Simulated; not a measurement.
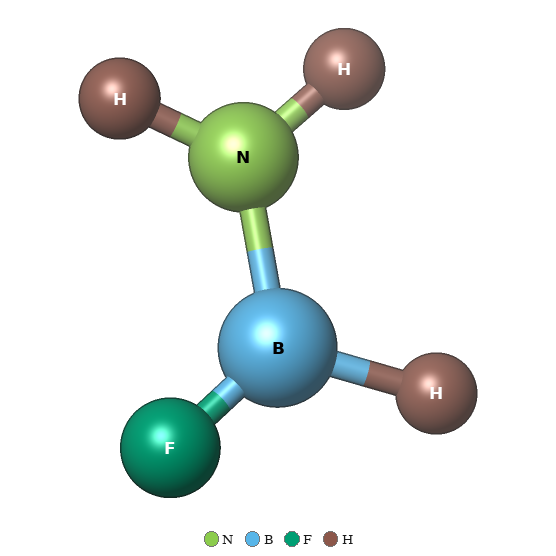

(Drawn from a calculation with the program.)

Orthographic view. Distant atoms are faded towards the background colour. Geometry: relaxed with PBE0-D4/def2-TZVP with one coordinate held away from its value at the minimum.

**Write the InChI string.**

InChI=1S/BFH3N/c2-1-3/h1H,3H2

The run behind this (6 atoms in its input) took 21 s on 2 threads (processor not recorded). The program was a development build.
